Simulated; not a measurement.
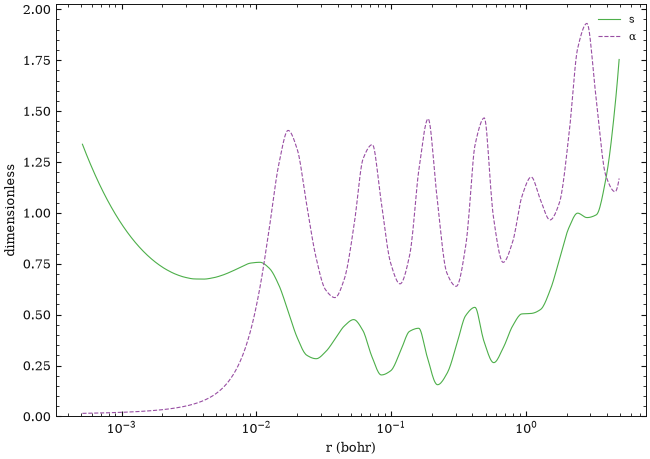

The neutral californium atom in the configuration [Rn] 5f8.5 6d1.5 7s2. All numbers are computed, not measured: scalar-relativistic Kohn-Sham, BLYP, spin-unpolarised, spherical densities, finite nucleus (the in-house radial solver).

The plot shows the reduced density gradient s and the kinetic indicator α = (τ − τW)/τunif, the ingredients of GGAs and meta-GGAs.

Read the plot.

Answer. s starts near 1.34 at the inner end, has maxima between the shells at r = 0.011 bohr (0.76), 0.053 bohr (0.48), 0.16 bohr (0.43), 0.42 bohr (0.54) and 2.4 bohr (1.00), and grows in the tail, to 1.8 at 4.9 bohr. α peaks at r = 0.017 bohr (1.4), 0.072 bohr (1.3), 0.19 bohr (1.5), 0.49 bohr (1.5), 1.1 bohr (1.2) and 2.8 bohr (1.9), where shells overlap, and is small where one s orbital dominates.

Run time: the run behind this took 0.2 s of wall time on one thread of Arm Neoverse V2. The host was shared with other jobs, which can slow a run.
